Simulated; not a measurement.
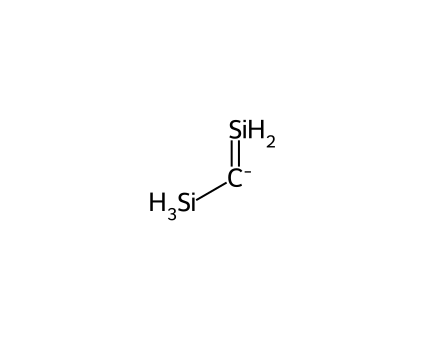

(Drawn from a calculation with the program.)

2D structure. Charge −1, singlet.

> Transcribe the drawing into SMILES.

[SiH2]=[C-][SiH3]

> What is the molecular formula?

CH5Si2, charge -1.

> An optimisation with PBE0-D4/def2-TZVPD gave a structure of which point group?

Cs.

Run time: the PBE0-D4/def2-TZVPD relaxation behind this (8 atoms in its input) took 71 s on 2 threads of Arm Neoverse V1. The host was shared, so the time is rough. The program was a development build.
